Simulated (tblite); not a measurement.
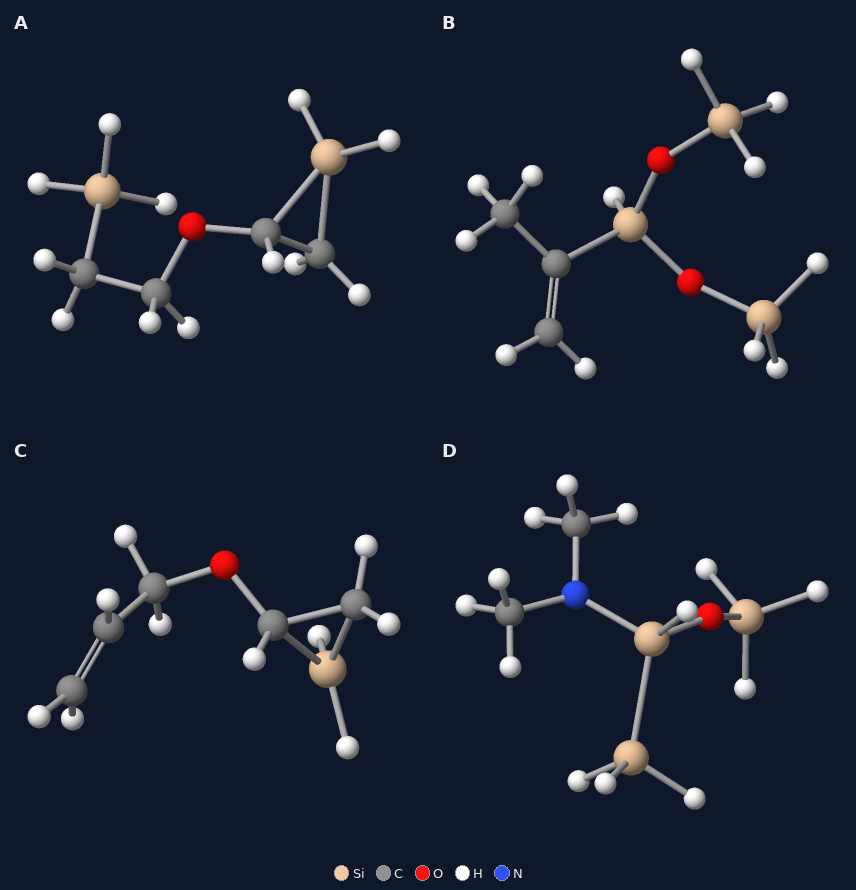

The picture comes from a calculation with tblite.

```xyz
19
charge 0, multiplicity 1
Si    1.9724   -0.2788    1.1334
C     2.1741   -0.2520   -0.7608
C     0.7780   -0.1427   -1.3393
O     0.0452    0.6543   -0.4261
C    -1.3360    0.6696   -0.6353
C    -2.1295   -0.5849   -0.2248
Si   -2.4440    0.9101    0.8768
H     1.6789    1.0410    1.6792
H     0.9565   -1.2611    1.5185
H     3.2610   -0.7343    1.6798
H     2.7684    0.6114   -1.0562
H     2.6755   -1.1377   -1.1461
H     0.3176   -1.1379   -1.4173
H     0.7571    0.3176   -2.3396
H    -1.5986    1.0838   -1.6108
H    -1.5268   -1.3974    0.1588
H    -2.8675   -0.9327   -0.9348
H    -1.8071    0.9424    2.1765
H    -3.6851    1.6386    0.6758
```

Question: Which panel shows the molecule in this file?

Answer: A. The file holds C4H12OSi2, `[SiH3]CCO[C@H]1C[SiH2]1`.

Time and hardware: 4 timed runs behind this (inputs of 17 to 20 atoms) needed 0.9 to 1.9 s of wall time each, on one thread of Arm Neoverse N1. The hosts were shared, so the times are rough.
